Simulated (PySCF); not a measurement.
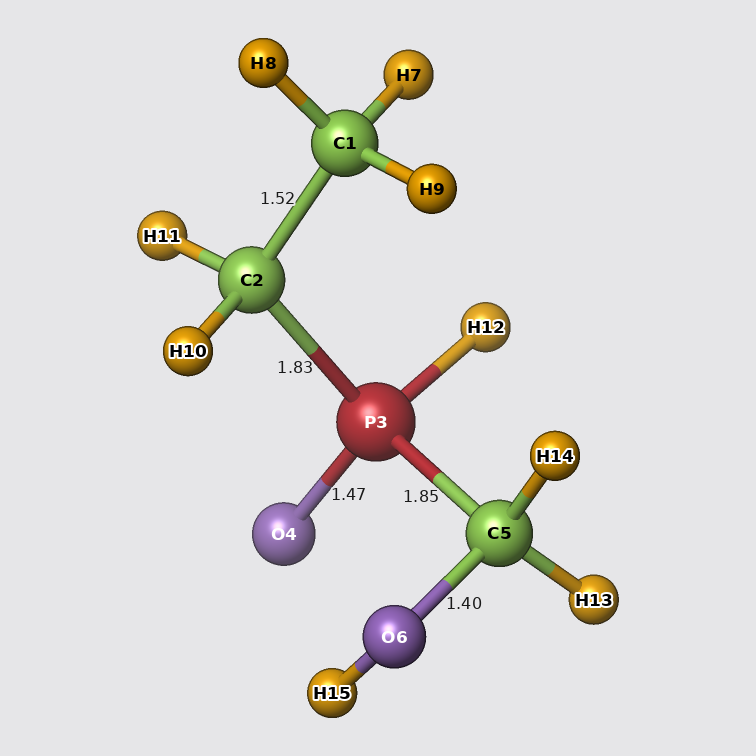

The numbers beside the sticks are distances in Å. Sticks don't show bond order. Computed geometry: GFN2-xTB optimisation. No frequency run is at hand to confirm it as a minimum.

Which of the marked bonds are single, double, triple or aromatic?

Answer. C1–C2 single; C2–P3 single; P3–O4 double; P3–C5 single; C5–O6 single.

Give the structure as SMILES.

Answer. CC[P@H](=O)CO

The TDDFT CAM-B3LYP/def2-SVPD run behind this (15 atoms in its input) needed 1.7 min of wall time on one thread (processor not recorded).
